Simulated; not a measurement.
## Sr on Re(0001): change of the work function

How does one ordered layer of Sr (hcp site) change the work function of Re(0001), and what dipole does each adsorbate carry?

Program: an electronic-structure code. Level of theory: plane-wave DFT, r2SCAN, built-in PAW, in the first sound run; inputs show where later runs differ. Results are calculated unless marked as measured.

## (1) The starting structure

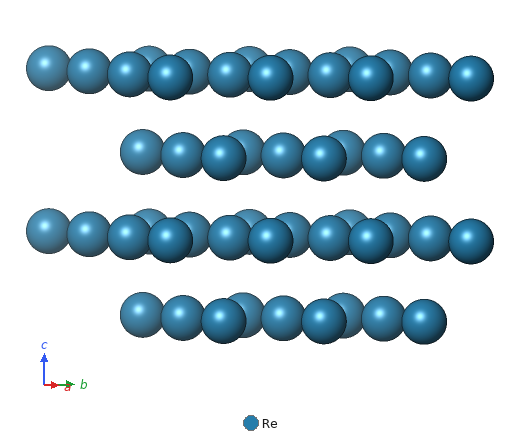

Start, viewed from the side, with the c axis up; rhenium blue. 3×3×1 cells are drawn. Some periodic images of atoms are drawn too.

The cell holds 4 atoms: 4 Re. Its edges and angles: a = 2.760 Å, b = 2.760 Å, c = 24.686 Å, α = 90.0°, β = 90.0°, γ = 60.0°. Vacuum lies along c.

## (2) The clean slab

The bare slab comes first, as the zero from which every change is counted. The two lowest layers are held at bulk places and the upper ones relax. The dipole correction removes the false field that a one-sided slab makes across the periodic vacuum, so each face gets a flat vacuum level of its own.

The input, input.yaml:

```yaml
crystal:
  lattice:
    - [2.76, 0.0, 0.0]
    - [1.38, 2.3902301144, 0.0]
    - [0.0, 0.0, 24.6861]
  atoms:
    - { symbol: Re, position: [0.6666666667, 0.6666666667, 0.3645776368] }
    - { symbol: Re, position: [0.0, 0.0, 0.4548592123] }
    - { symbol: Re, position: [0.6666666667, 0.6666666667, 0.5451407877] }
    - { symbol: Re, position: [0.0, 0.0, 0.6354223632] }
kpoints:
  mp_grid: { grid: [12, 12, 1] }
hamiltonian:
  xc: r2scan
scf:
  occupations: { method: fermi_dirac, width: 0.1 }
  convergence: { dr2_threshold: 1.0e-08 }
efield:
  axis: 3
  dipole_correction: true
  ramp_position: 0.97
  ramp_width: 0.06
relax:
  f_tol: 0.02
  max_steps: 60
  constraints: [{ sites: [0, 1] }]
output:
  write_potential: true
  write_density: true
  volumetric_format: npy
```

Command:

```
dft run input.yaml --threads 8 --pin off --max-ram 12288MiB --backend cpu --events-out ev --progress --plain --runs-dir out
```

Numbers of over 12 decimals in the logs are rounded to 6 here.

The program printed:

```text
Engine: dft, aarch64-unknown-linux-gnu
Pseudopotentials: kind: paw
Pseudopotential: Re, paw, valence charge 15, recommended cutoff 500 eV (meta_gga), Re.paw
Functional definition: r2SCAN
  parameter k0 = 0.174
  parameter k1 = 0.065
  parameter a1 = 4.9479
  exchange = r2scan_x(k0 = k0, k1 = k1, a1 = a1)
  correlation = r2scan_c
Crystal: 4 atoms, lattice volume = 162.855 Å³
Basis set: ecut = 500 eV, 3979 PW (Γ), exchange–correlation on 96×96×768 points (64 copies of the dense FFT grid, shifted against one another)
Bands: 36, of which v1, the nominal top of the filled ones, is band 30 counted from 1 (29 counted from 0)
Symmetry: 6 space group operations
k-points: 19 of 144 (time reversal used)
Non-local potential: Re, projectors of the file, l = 0: 3, l = 1: 2, l = 2: 2, l = 3: 1
PAW form: soft (Blöchl's): semilocal exchange-correlation on the pseudo side does not see the compensation charge
PAW frozen core: Re, regenerated for the run's functional (the file was generated under x = pbe(κ = 0.804, μ = 0.219515), c = pbe(β = 0.066725))
PAW one-centre angular grid: Re, 590 points (default); XC on 160 Gauss nodes
Initial density: superposition of atomic densities (neutral atoms: chi_scale 0, normalization atom), corrected by the library's trained network
Initial wavefunctions: pseudopotential atomic-orbital guess
Functional: x = r2scan, c = r2scan; τ floored in thin density (d = 2e-4 eV/Å³)
SCF iter   1: F=—  HF=-43520.773459 eV  |F-HF|=—  |Δ(HF+E_count)|=         —  Δρ=7.85e-3  dr2=5.24e-1  dr2_τ=2.99e-1  ethr=1.77e-3  p=0.000 e·Å  D=5.11e-14 V/Å  ΔV_dip=-0.00 eV  dr2_dipole=9.44e-8  V_vac-E_F(+/−)=5.34/5.34 eV  ⟨swp⟩=8.1  Hψ=3377  notcnv=0
efield: sawtooth ramp at fractional position 0.9700 (set: `efield.ramp_position`, or a place that a band, a saddle search or an elastic batch's reference lends), width 0.0600; the density the first Hamiltonian is built on has a dipole p = 0.000 e·Å; the dipole correction subtracts the counter field D = 5.11e-14 V/Å, which shifts the + side's vacuum level by -0.00 eV against the − side's; the planar-averaged density in the ramp window peaks in size at 8.6e-6 e/Å³
preconditioner: auto → LDOS  [metal: Δε(μ)=0.046 eV  Ē_g=5.184 eV  σ=0.100 eV  W_gap=0.11  n_scr=18 (ndim 8)  ℏωp=15.4 eV  f_vac=0.568  D(μ)=3.08/eV (n_scr^D=14)  β→1.0]
SCF iter   2: F=—  HF=-43520.822018 eV  |F-HF|=—  |Δ(HF+E_count)|=   4.86e-2  Δρ=3.12e-3  dr2=6.36e-2  dr2_τ=7.77e-3  ethr=8.73e-4  p=0.000 e·Å  D=1.11e-6 V/Å  ΔV_dip=-0.00 eV  dr2_dipole=4.08e-8  V_vac-E_F(+/−)=5.07/5.07 eV  ⟨swp⟩=2.2  Hψ=1147  notcnv=0
SCF iter   3: F=—  HF=-43520.821059 eV  |F-HF|=—  |Δ(HF+E_count)|=   9.59e-4  Δρ=1.21e-3  dr2=8.06e-3  dr2_τ=4.04e-4  ethr=1.06e-4  p=-0.000 e·Å  D=-5.23e-6 V/Å  ΔV_dip=0.00 eV  dr2_dipole=1.98e-9  V_vac-E_F(+/−)=5.17/5.17 eV  ⟨swp⟩=2.4  Hψ=1170  notcnv=0
SCF iter   4: F=—  HF=-43520.819749 eV  |F-HF|=—  |Δ(HF+E_count)|=   1.31e-3  Δρ=3.92e-4  dr2=3.64e-4  dr2_τ=4.08e-5  ethr=1.34e-5  p=-0.000 e·Å  D=-3.03e-6 V/Å  ΔV_dip=0.00 eV  dr2_dipole=1.27e-10  V_vac-E_F(+/−)=5.15/5.15 eV  ⟨swp⟩=2.4  Hψ=1077  notcnv=0
SCF iter   5: F=—  HF=-43520.819959 eV  |F-HF|=—  |Δ(HF+E_count)|=   2.11e-4  Δρ=1.09e-4  dr2=7.23e-5  dr2_τ=4.34e-6  ethr=6.07e-7  p=-0.000 e·Å  D=-7.39e-7 V/Å  ΔV_dip=0.00 eV  dr2_dipole=4.61e-11  V_vac-E_F(+/−)=5.15/5.15 eV  ⟨swp⟩=2.8  Hψ=1329  notcnv=0
SCF iter   6: F=—  HF=-43520.819957 eV  |F-HF|=—  |Δ(HF+E_count)|=   2.51e-6  Δρ=3.36e-5  dr2=3.59e-6  dr2_τ=1.85e-7  ethr=1.20e-7  p=-0.000 e·Å  D=-1.62e-7 V/Å  ΔV_dip=0.00 eV  dr2_dipole=8.13e-13  V_vac-E_F(+/−)=5.15/5.15 eV  ⟨swp⟩=2.3  Hψ=994  notcnv=0
SCF iter   7: F=—  HF=-43520.820226 eV  |F-HF|=—  |Δ(HF+E_count)|=   2.69e-4  Δρ=1.02e-5  dr2=4.05e-7  dr2_τ=2.36e-8  ethr=5.99e-9  p=-0.000 e·Å  D=-7.92e-8 V/Å  ΔV_dip=0.00 eV  dr2_dipole=8.04e-12  V_vac-E_F(+/−)=5.15/5.15 eV  ⟨swp⟩=3.0  Hψ=1185  notcnv=0
SCF iter   8: F=—  HF=-43520.820226 eV  |F-HF|=—  |Δ(HF+E_count)|=   1.12e-7  Δρ=2.45e-6  dr2=1.40e-8  dr2_τ=4.53e-9  ethr=6.76e-10  p=0.000 e·Å  D=8.45e-9 V/Å  ΔV_dip=-0.00 eV  dr2_dipole=1.54e-15  V_vac-E_F(+/−)=5.15/5.15 eV  ⟨swp⟩=2.7  Hψ=1240  notcnv=0
SCF iter   9: F=-43520.820226 eV  HF=-43520.820226 eV  |F-HF|=5.75e-10  |Δ(HF+E_count)|=   4.04e-9  Δρ=6.07e-7  dr2=7.58e-10  dr2_τ=1.58e-10  ethr=1.67e-11  p=-0.000 e·Å  D=-5.22e-9 V/Å  ΔV_dip=0.00 eV  dr2_dipole=6.23e-15  V_vac-E_F(+/−)=5.15/5.15 eV  ⟨swp⟩=11.2  Hψ=5250  notcnv=0
SCF 1 converged in 9 iterations: F = -43520.820226 eV  dr2 = 7.58e-10
  greatest PAW one-centre occupation: 1.000 electrons in one spin orbital (limit 2), on the Re atom at site 1 (counted from 0), in its partial waves of l = 0
relax step   1: F+E_penalty+E_count = -43520.82022598 eV  Δ(F+E_penalty+E_count) = +0.000e0 eV  max|allowed force component| = 1.617e0 eV/Å  Δτ_max = 0.0000 Å  (9 SCF iters, accepted)
Initial density: handed on by an earlier stage of this run
Initial wavefunctions: those handed on with the density
iter 1 solved again at ethr=2.44e-3 eV; its pass at ethr=3.10e-3 eV (dr2=1.47e0 eV) is discarded
SCF iter   1: F=—  HF=-43519.777127 eV  |F-HF|=—  |Δ(HF+E_count)|=         —  Δρ=1.60e-2  dr2=1.51e0  dr2_τ=8.60e0  ethr=2.44e-3  p=0.000 e·Å  D=5.29e-8 V/Å  ΔV_dip=-0.00 eV  dr2_dipole=2.50e-7  V_vac-E_F(+/−)=5.21/5.21 eV  ⟨swp⟩=1.2  Hψ=3204  notcnv=0
efield: sawtooth ramp at fractional position 0.9700 (set: `efield.ramp_position`, or a place that a band, a saddle search or an elastic batch's reference lends), width 0.0600; the density the first Hamiltonian is built on has a dipole p = 0.000 e·Å; the dipole correction subtracts the counter field D = 5.29e-8 V/Å, which shifts the + side's vacuum level by -0.00 eV against the − side's; the planar-averaged density in the ramp window peaks in size at 1.5e-7 e/Å³
preconditioner: auto → LDOS  [metal: Δε(μ)=0.055 eV  Ē_g=5.443 eV  σ=0.100 eV  W_gap=0.14  n_scr=18 (ndim 8)  ℏωp=15.4 eV  f_vac=0.578  D(μ)=2.62/eV (n_scr^D=12)  β→1.0]
SCF iter   2: F=—  HF=-43520.991202 eV  |F-HF|=—  |Δ(HF+E_count)|=    1.21e0  Δρ=1.50e-2  dr2=1.62e0  dr2_τ=7.97e-2  ethr=2.44e-3  p=0.027 e·Å  D=3.04e-2 V/Å  ΔV_dip=-0.75 eV  dr2_dipole=2.46e-2  V_vac-E_F(+/−)=4.46/5.21 eV  ⟨swp⟩=3.1  Hψ=1580  notcnv=0  defer=1
SCF iter   3: F=—  HF=-43520.711344 eV  |F-HF|=—  |Δ(HF+E_count)|=   2.80e-1  Δρ=4.08e-3  dr2=1.45e-1  dr2_τ=2.40e-3  ethr=2.44e-3  p=0.017 e·Å  D=1.90e-2 V/Å  ΔV_dip=-0.47 eV  dr2_dipole=5.42e-2  V_vac-E_F(+/−)=4.79/5.26 eV  ⟨swp⟩=2.1  Hψ=1214  notcnv=0
[...]
efield: sawtooth ramp at fractional position 0.9700 (set: `efield.ramp_position`, or a place that a band, a saddle search or an elastic batch's reference lends), width 0.0600; the density the first Hamiltonian is built on has a dipole p = 0.009 e·Å; the dipole correction subtracts the counter field D = 1.03e-2 V/Å, which shifts the + side's vacuum level by -0.26 eV against the − side's; the planar-averaged density in the ramp window peaks in size at 1.6e-7 e/Å³
preconditioner: auto → LDOS  [metal: Δε(μ)=0.097 eV  Ē_g=5.254 eV  σ=0.100 eV  W_gap=0.24  n_scr=18 (ndim 8)  ℏωp=15.4 eV  f_vac=0.573  D(μ)=2.87/eV (n_scr^D=14)  β→1.0]
SCF iter   2: F=—  HF=-43520.935099 eV  |F-HF|=—  |Δ(HF+E_count)|=   4.84e-2  Δρ=1.65e-3  dr2=1.90e-2  dr2_τ=7.64e-4  ethr=5.43e-5  p=0.006 e·Å  D=6.13e-3 V/Å  ΔV_dip=-0.15 eV  dr2_dipole=3.65e-4  V_vac-E_F(+/−)=5.05/5.20 eV  ⟨swp⟩=3.4  Hψ=1525  notcnv=0
SCF iter   3: F=—  HF=-43520.932034 eV  |F-HF|=—  |Δ(HF+E_count)|=   3.07e-3  Δρ=4.27e-4  dr2=5.57e-4  dr2_τ=7.18e-5  ethr=3.16e-5  p=0.007 e·Å  D=7.81e-3 V/Å  ΔV_dip=-0.19 eV  dr2_dipole=9.35e-7  V_vac-E_F(+/−)=5.01/5.20 eV  ⟨swp⟩=2.0  Hψ=954  notcnv=0
SCF iter   4: F=—  HF=-43520.932154 eV  |F-HF|=—  |Δ(HF+E_count)|=   1.20e-4  Δρ=1.56e-4  dr2=6.03e-5  dr2_τ=3.84e-6  ethr=9.28e-7  p=0.007 e·Å  D=8.17e-3 V/Å  ΔV_dip=-0.20 eV  dr2_dipole=1.40e-6  V_vac-E_F(+/−)=5.00/5.20 eV  ⟨swp⟩=2.5  Hψ=1245  notcnv=0
SCF iter   5: F=—  HF=-43520.932168 eV  |F-HF|=—  |Δ(HF+E_count)|=   1.37e-5  Δρ=5.58e-5  dr2=1.93e-5  dr2_τ=1.40e-6  ethr=1.00e-7  p=0.007 e·Å  D=8.18e-3 V/Å  ΔV_dip=-0.20 eV  dr2_dipole=2.55e-6  V_vac-E_F(+/−)=4.99/5.20 eV  ⟨swp⟩=2.6  Hψ=1292  notcnv=0
SCF iter   6: F=—  HF=-43520.932164 eV  |F-HF|=—  |Δ(HF+E_count)|=   4.02e-6  Δρ=1.77e-5  dr2=6.81e-7  dr2_τ=9.15e-8  ethr=3.21e-8  p=0.007 e·Å  D=8.23e-3 V/Å  ΔV_dip=-0.20 eV  dr2_dipole=6.17e-8  V_vac-E_F(+/−)=4.99/5.20 eV  ⟨swp⟩=2.5  Hψ=1129  notcnv=0
SCF iter   7: F=—  HF=-43520.932424 eV  |F-HF|=—  |Δ(HF+E_count)|=   2.60e-4  Δρ=5.33e-6  dr2=7.35e-8  dr2_τ=7.83e-9  ethr=1.13e-9  p=0.007 e·Å  D=8.23e-3 V/Å  ΔV_dip=-0.20 eV  dr2_dipole=1.19e-8  V_vac-E_F(+/−)=4.99/5.20 eV  ⟨swp⟩=2.7  Hψ=1258  notcnv=0
SCF iter   8: F=-43520.932424 eV  HF=-43520.932424 eV  |F-HF|=2.21e-9  |Δ(HF+E_count)|=   3.98e-8  Δρ=1.58e-6  dr2=8.29e-9  dr2_τ=7.92e-10  ethr=1.67e-11  p=0.007 e·Å  D=8.24e-3 V/Å  ΔV_dip=-0.20 eV  dr2_dipole=3.66e-11  V_vac-E_F(+/−)=4.99/5.20 eV  ⟨swp⟩=11.9  Hψ=5517  notcnv=0
SCF 4 converged in 8 iterations: F = -43520.932424 eV  dr2 = 8.29e-9
relax step   4: F+E_penalty+E_count = -43520.93242387 eV  Δ(F+E_penalty+E_count) = -7.494e-3 eV  max|allowed force component| = 3.762e-3 eV/Å  Δτ_max = 0.0282 Å  (8 SCF iters, accepted)
NSCF: frozen V_eff on 19 k-points
the band table was solved once a step of the walk had ended and its energy, with any forces and stress, was formed, with the checks that follow a solve (3279 applications of the Hamiltonian). They found nothing against the state; the energy, forces and stress were not computed again (output.eigenvalues in the input reference)
iter 1 solved again at ethr=1.33e-11 eV; its pass at ethr=3.10e-3 eV (dr2=7.97e-9 eV) is discarded
SCF iter   1: F=—  HF=-43520.932424 eV  |F-HF|=—  |Δ(HF+E_count)|=         —  Δρ=1.58e-6  dr2=8.32e-9  dr2_τ=7.91e-10  ethr=1.33e-11  p=0.007 e·Å  D=8.24e-3 V/Å  ΔV_dip=-0.20 eV  dr2_dipole=3.66e-11  V_vac-E_F(+/−)=4.99/5.20 eV  ⟨swp⟩=1.0  Hψ=2487  notcnv=0
efield: sawtooth ramp at fractional position 0.9700 (kept from the solve that this one continues, or follows in the run), width 0.0600; the density the first Hamiltonian is built on has a dipole p = 0.007 e·Å; the dipole correction subtracts the counter field D = 8.24e-3 V/Å, which shifts the + side's vacuum level by -0.20 eV against the − side's; the planar-averaged density in the ramp window peaks in size at 1.8e-7 e/Å³
preconditioner: auto → LDOS  [metal: Δε(μ)=0.102 eV  Ē_g=5.262 eV  σ=0.100 eV  W_gap=0.25  n_scr=18 (ndim 8)  ℏωp=15.4 eV  f_vac=0.573  D(μ)=2.82/eV (n_scr^D=12)  β→1.0]
SCF iter   2: F=-43520.932424 eV  HF=-43520.932424 eV  |F-HF|=2.10e-9  |Δ(HF+E_count)|=   3.17e-9  Δρ=7.46e-7  dr2=3.29e-9  dr2_τ=1.99e-10  ethr=1.33e-11  p=0.007 e·Å  D=8.24e-3 V/Å  ΔV_dip=-0.20 eV  dr2_dipole=8.25e-11  V_vac-E_F(+/−)=4.99/5.20 eV  ⟨swp⟩=11.0  Hψ=5013  notcnv=0
SCF 5 converged in 2 iterations: F = -43520.932424 eV  dr2 = 3.29e-9
NSCF: frozen V_eff on 19 k-points
the band table was solved once a step of the walk had ended and its energy, with any forces and stress, was formed, with the checks that follow a solve (3204 applications of the Hamiltonian). They found nothing against the state; the energy, forces and stress were not computed again (output.eigenvalues in the input reference)
WARN: The output density's exchange-correlation potential varies sharply where the density is thin. Do not read a vacuum level from v_tot or v_xc, or from such a field of the output density. On a cell that repeats whose density bears no net charge and no dipole along the vacuum's axis use v_es (v_loc + v_h of the components); under efield.dipole_correction with no amplitude use v_es + v_field, which holds any externa [...]
SCF converged after 2 iterations
Free energy (F): -43520.932424 eV
Harris-Foulkes:  -43520.932424 eV  (|F-HF|=2.10e-9)
Internal energy: -43520.833250 eV  (E = F + TS)
E sigma→0 (E₀):  -43520.882837 eV
Entropy (-TS):   -0.099174 eV (-24.793 meV/atom)
Fermi energy:    5.405227 eV
Dipole field:    D = 0.008253 V/Å  (p = 0.007427 e·Å, saw-weighted, corrected)
Work function:   Φ+ = 4.9937 eV   Φ− = 5.1974 eV
Levels:          The Fermi level and band energies are counted from a zero that moves with the ramp; work functions are not
--- Per-component energies (eV) ---
  E_band       = -1442.169410
  E_kinetic    = 2158.533624
  E_local      = -88317.412225  (includes V_loc(G=0)·N_el)
  E_nonlocal   = 200.969648
  E_hartree    = 43184.636110
  E_xc         = -1542.824784
  E_vxc        = -1356.163621  (∫ρ·V_xc dr)
  E_paw        = -34757.264866  (= ΣΔE_a)
  E_vpaw       = -568.369561  (= ΣTr[D̂ρ^β])
  E_aug_tail   = -0.000137  (compensation charges beyond the density's cutoff)
  E_vtau       = 70.990566  (kinetic-family band-sum trace: ∫τ·v_τ [+ j·A + Jᵃ·Aᵃ] dr)
  E_efield     = 0.000031  (sawtooth field / dipole correction)
  E_vefield    = -0.000353  (∫n·V_field dr)
  E_ewald      = 35554.412832
  E_core_change = -1.883482  (= ΣΔE_core)
  E_smearing   = -0.099174  (= −TS)
  E_closure    = -0.000000  (closes the sum)
  Σ components = -43520.932424   (vs F -43520.932424, Δ=0.00e0)
--- Forces (eV/Å), atoms counted from 1 ---
  atom   1  Re    -0.00000000     0.00000000     1.53404797
  atom   2  Re    -0.00000000    -0.00000000    -1.52955964
  atom   3  Re     0.00000000     0.00000000    -0.00383156
  atom   4  Re     0.00000000    -0.00000000    -0.00065847
  max |Σ_I F_I| component: 1.70e-6 eV/Å
--- Band table (eV; the first three rows and the last of 19) ---
  k-point 0: bands = [... 26 lower, 3.9842, 4.2663, 4.2663, 4.4977, 4.4977, 5.1241, 6.0965, 6.3686, ... 2 higher]
  k-point 1: bands = [... 26 lower, 4.0619, 4.2544, 4.2908, 4.4851, 4.7187, 5.1082, 5.4638, 6.2436, ... 2 higher]
  k-point 2: bands = [... 26 lower, 4.2360, 4.4478, 4.6008, 4.7091, 5.0353, 5.1383, 5.3444, 6.2138, ... 2 higher]
  k-point 18: bands = [... 26 lower, 3.8245, 3.8279, 3.8338, 5.3031, 6.3477, 7.7803, 8.0765, 8.1674, ... 2 higher]
--- Relaxed structure (4 steps of the walk, 3 accepted, 0 SCFs on fresh bases) ---
  F+E_penalty+E_count = -43520.93242387 eV   max|allowed force component| = 3.762e-3 eV/Å
  atoms:
    - { symbol: Re, position: [0.666667, 0.666667, 0.3645776368] }
    - { symbol: Re, position: [0.0, 0.0, 0.4548592123] }
    - { symbol: Re, position: [0.666667, 0.666667, 0.548026] }
    - { symbol: Re, position: [5.254950273070125e-19, -1.0509900546140256e-18, 0.632673] }
```

Elapsed: 14 s, on 8 threads of Arm Neoverse V2, shared host; peak memory 1 GiB.

Step by step:

| step | energy less that of the first step (eV) | largest force component (eV/Å) |
| --- | --- | --- |
| 1 | 0.0000 | 1.6165 |
| 2 | 0.1154 | 3.0599 |
| 3 | -0.1047 | 0.4781 |
| 4 | -0.1122 | 0.0038 |

Relaxation step 2 was tried and not accepted.

The run keeps the 6 symmetry operations that it works with, so distortions that break them were not tested.

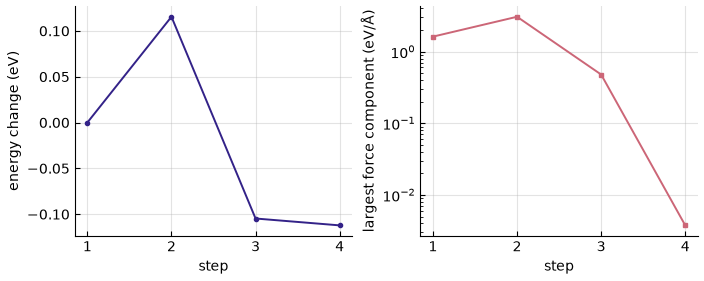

Energy and largest force along the relaxation.

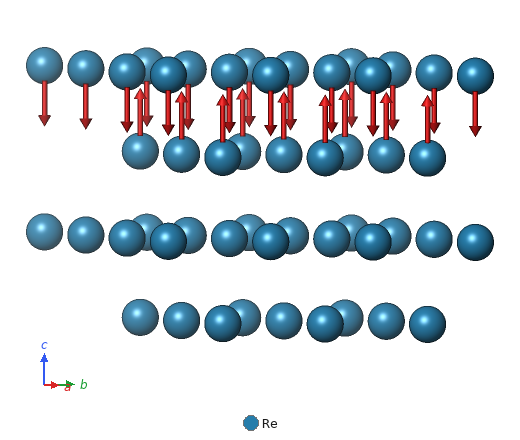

Displacements in the relaxation, exaggerated; the longest in the cell stands for 0.07 Å. 3×3×1 cells are drawn. Some periodic images of atoms are drawn too.

The atoms that moved most (Å):

| atom | dx | dy | dz | length |
| --- | --- | --- | --- | --- |
| Re3 | 0.000 | 0.000 | 0.071 | 0.071 |
| Re4 | 0.000 | 0.000 | -0.068 | 0.068 |

Final coordinates:

```cif
data_structure
_symmetry_space_group_name_H-M 'P 1'
_symmetry_Int_Tables_number 1
_cell_length_a 2.7600
_cell_length_b 2.7600
_cell_length_c 24.6861
_cell_angle_alpha 90.000
_cell_angle_beta 90.000
_cell_angle_gamma 60.000
_cell_volume 162.86
loop_
_atom_site_label
_atom_site_type_symbol
_atom_site_fract_x
_atom_site_fract_y
_atom_site_fract_z
_atom_site_occupancy
Re1 Re 0.66667 0.66667 0.36458 1
Re2 Re 0.00000 0.00000 0.45486 1
Re3 Re 0.66667 0.66667 0.54803 1
Re4 Re 0.00000 0.00000 0.63267 1
```

This step gave:

```yaml
energy_at_zero_smearing: -43520.8828 eV
work_function_upper_face: 4.994 eV
work_function_lower_face: 5.197 eV
dipole_along_the_normal: 0.007427 e·Å
step_between_the_vacuum_levels: -0.2037 eV
```

Running mean over 2.2287 Å of the planar mean; the ramp of the sawtooth is left out. Electron's electrostatic potential energy less the Fermi level against z:

| z (Å) | electron's electrostatic potential energy less the Fermi level (eV) |
| --- | --- |
| 4 | 5.20 |
| 6 | 5.08 |
| 8 | -5.96 |
| 10 | -13.1 |
| 12 | -12.6 |
| 14 | -14.1 |
| 16 | -11.8 |
| 18 | 4.45 |
| 20 | 4.99 |

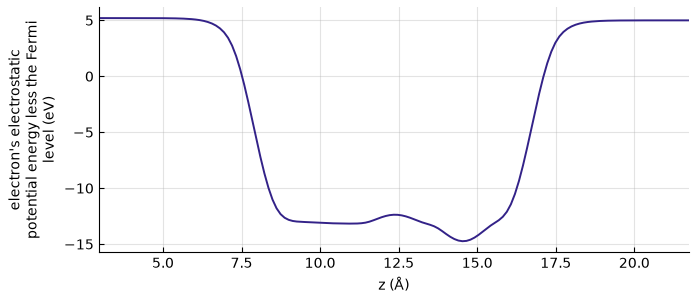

Electron's electrostatic potential energy less the Fermi level against z.

The relaxation took 4 steps and lowered the energy by 0.11 eV; the largest force on the free atoms ends at 0.0038 eV/Å.

The work function of the upper face is 4.99 eV.

(Continued in part 2 of 4.)

[Logs are printed without paths, hosts, clocks, repeated set-up lines and the standing remarks that a program may print on its own settings, such as how far it seeks lower states.]

[Hosts, paths, dates, database ids (printed as entryN), source tags and the programs' standing remarks are cut or masked in the printed files.]

[Maps of the electrostatic potential energy from the program leave out the sawtooth potential of an applied field or a dipole correction, so their vacuum need not be flat; planar profiles and work functions include it.]
